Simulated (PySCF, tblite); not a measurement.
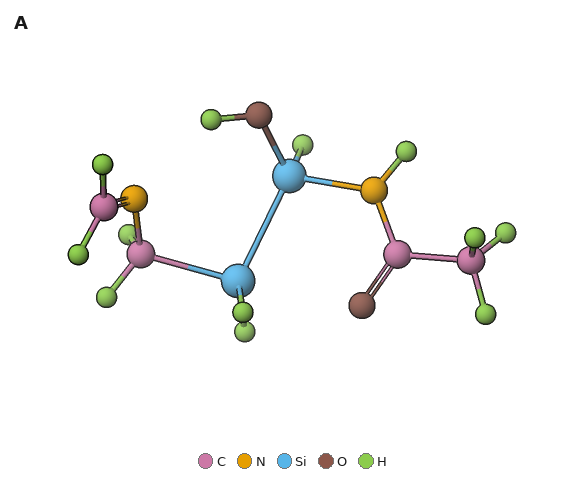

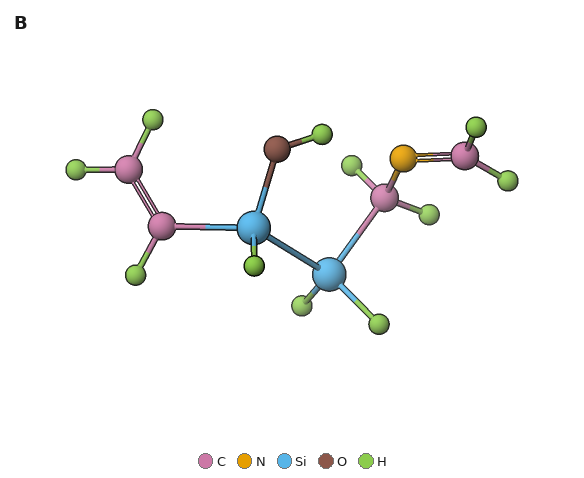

Two related species, optimised with GFN2-xTB; properties computed with PySCF 2.14.0. Both: charge 0, singlet.

Question. Identify both.

Answer. A is C4H12N2O2Si2 (C=NC[SiH2][Si@@H](O)NC(C)=O), B is C4H11NOSi2 (C=C[Si@H](O)[SiH2]CN=C).

Compare them. With PBE0/pcSseg-1: dipole moment (D), HOMO–LUMO gap (eV), HOMO energy (Kohn–Sham orbital) (eV).

```csv
quantity,A,B
dipole moment (D),1.60,2.85
HOMO–LUMO gap (eV),6.53,6.58
HOMO energy (Kohn–Sham orbital) (eV),−6.97,−7.36
```

Each is one conformer, and GFN2-xTB frequency runs at these geometries show minima.

The geometry is semi-empirical. Around Si such bond lengths and angles can be off by a tenth of an ångström or more and by several degrees, and values that hang on the shape move with them.

Cost: 4 timed runs behind this (inputs of 19 to 22 atoms) took 0.88 to 72 s of wall time each, on one thread of Arm Neoverse V1. The hosts were shared with other jobs.
